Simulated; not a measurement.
GeH2Cl (charge −1): single-point calculation

GeH2Cl, charge −1, multiplicity 3, SMILES [Cl][GeH2-], computed with BLYP/STO-3G, UKS.

The geometry is that of the parent species in another charge or spin state. The geometry comes from this level: GFN2-xTB.

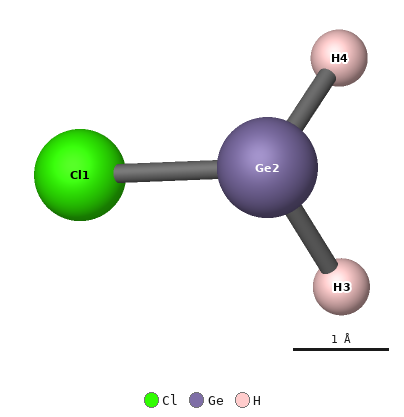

The structure as given in the input (ball-and-stick view, seen on its broad side; atoms are numbered from 1 in the order of the input). Sticks mark near contacts. Bond lengths as drawn: Cl–Ge 2.32 Å and Ge–H 1.76 Å.

## The input
```yaml
basis:
  gaussian:
    orbitals: STO-3G
crystal:
  periodic: [false, false, false]
  atoms:
    - symbol: Cl
      position_ang: [-1.566020, 0.389730, 1.014420]
    - symbol: Ge
      position_ang: [0.036260, -0.806600, -0.163840]
    - symbol: H
      position_ang: [0.151880, 0.384060, -1.448900]
    - symbol: H
      position_ang: [1.377880, 0.032810, 0.598330]
total_charge: -1
magnetization:
  spin_polarized: true
  initial_magnetization: 2
hamiltonian:
  xc: {name: BLYP}
accuracy: high
```

Hardware: 1 thread of Arm Neoverse V1, 24 GiB of memory available, shared host.

Launch command:
```bash
dft run in.yaml --threads 1 --pin off --max-ram 2610MiB --events-out events.jsonl --progress --plain --runs-dir runs
```

## Output
```
Functional definition: BLYP
  name "BLYP"
  parameter beta = 0.0042
  parameter a = 0.04918
  parameter b = 0.132
  parameter c = 0.2533
  parameter d = 0.349
  exchange = b88_x(beta = beta)
  correlation = lyp_c(a = a, b = b, c = c, d = d)
419 factors; integrals over basis functions are off by at most 4.7e-9 eV
mean field evaluation 1: about -68043.2360 eV, gradient 1.6e2 eV
mean field evaluation 2: about -68208.9078 eV, gradient 4.3e1 eV
mean field evaluation 4: about -68261.8696 eV, gradient 2.5e1 eV
mean field evaluation 8: about -68261.8697 eV, gradient 2.5e1 eV
mean field evaluation 16: about -68273.4067 eV, gradient 1.7e-2 eV
mean field evaluation 32: about -68266.3977 eV, gradient 1.5e1 eV
mean field evaluation 64: about -68273.1164 eV, gradient 5.7e-1 eV
mean field -68273.40675511 eV, -2509.0014208729 hartree, gradient 3.0e-8 eV, S^2 2.000610; 9 other end points of the search recorded, 0 dependent functions left out
reference -68273.40679211 eV, -2509.0014222329 hartree; 27, 25 occupied and 2, 4 virtual orbitals, 419 factors
Total energy: -68273.40679211 eV, -2509.0014222329 hartree
```

## Results in brief

| quantity | value |
| --- | --- |
| outcome | converged |
| total energy | −2509.001422 hartree |
| basis functions | 29 |
| ⟨S²⟩ | 2.001 |
| SCF solution under orbital rotations | stable |
| wall time | 5.4 s |
| peak memory | 0.13 GiB |
